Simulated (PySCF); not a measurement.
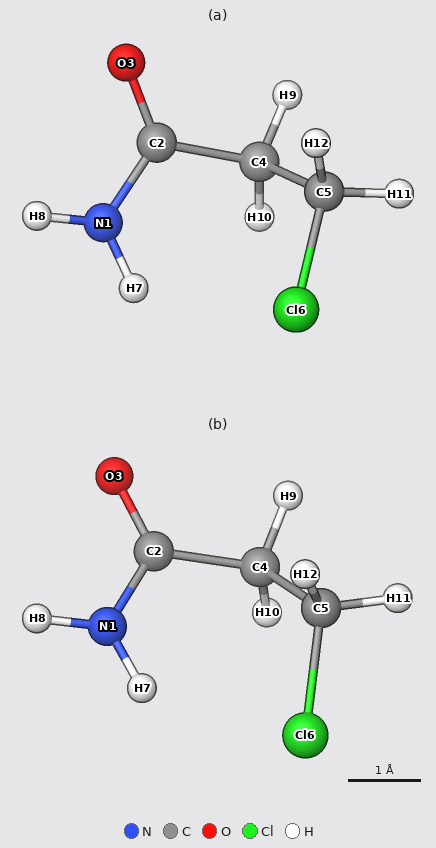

The structure of C$_{3}$H$_{6}$ClNO before (top) and after (bottom) a relaxation, at one scale.

The picture is a ball-and-stick view, seen at a tilt.

The start comes from GFN2-xTB.

The calculation used PySCF, PBE0-D3(BJ)/def2-SVP geometry optimisation, gas phase. 

> Describe what moved and what it gained.

The energy falls by 0.049 eV in 16 geometry steps. Largest force component: 0.68 eV/Å at the start, 0.013 eV/Å at the end. O3 moves most after the best rigid fit: 0.65 Å. By element the largest moves are O 0.65 Å, H 0.54 Å, Cl 0.45 Å, N 0.28 Å, C 0.16 Å. Some distances before and after: C5–Cl6 1.787 → 1.801 Å, C4–H10 1.091 → 1.103 Å, N1–H7 1.006 → 1.013 Å, C4–C5 1.522 → 1.516 Å. Among the angles between lasting bonds that change: C2–C4–C5 111.5° → 116.9°, C2–C4–H9 107.6° → 105.1°, H9–C4–H10 109.2° → 107.1°. Among other motions, groups turn about C2–C4 by about 30°. The run took of the order of 2.1 core-minutes on a shared host.
